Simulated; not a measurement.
# Layer-resolved density of states of 1T-CrO₂ bilayer

The density of states of 1T-CrO₂ bilayer, projected onto the atoms of each layer (PBE-D3(BJ), 30 × 30 k-points in the plane). Symbols along the top name the layers, the dashed line is the Fermi level. The brightest or darkest 1 % of values share one colour.

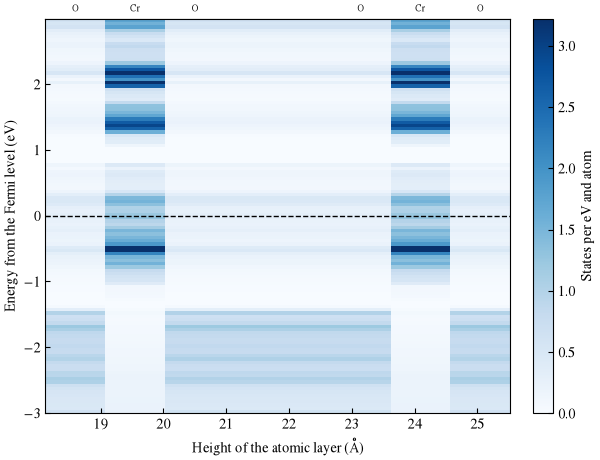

Within 1 eV of the Fermi level the Cr layers at 19.6 and 24.1 Å have the most states, 1.05 per eV and atom, and the O layers at 18.6, 20.5, 23.1 and 25.0 Å the fewest, 0.20. Whether such a sheet can be made isn't tested here.

Unless a measurement is named, the values are calculated.

Measured cost: 60 s on 4 threads of Intel Xeon 6975P-C (Granite Rapids), shared host (SCF, bands and DOS, PBE-D3(BJ), spin-polarised, CrO2, 6 atoms, k-mesh 30×30×1, cutoff 420 eV).
